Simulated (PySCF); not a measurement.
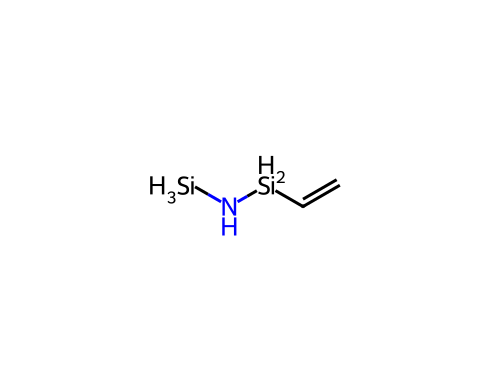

Simulated data, not a measurement (program: PySCF).

> Transcribe the drawing into SMILES.

C=C[SiH2]N[SiH3]

> Give the formula, hydrogens included.

C2H9NSi2.

> An optimisation with PBE0-D3(BJ)/def2-SVP gave a structure of which point group?

C1. Other conformers may differ.

The PBE0-D3(BJ)/def2-SVP geometry optimisation behind this (14 atoms in its input) needed 93 s of wall time on one thread of Arm Neoverse V1, with a peak memory of 0.52 GiB. The host was shared with other jobs.
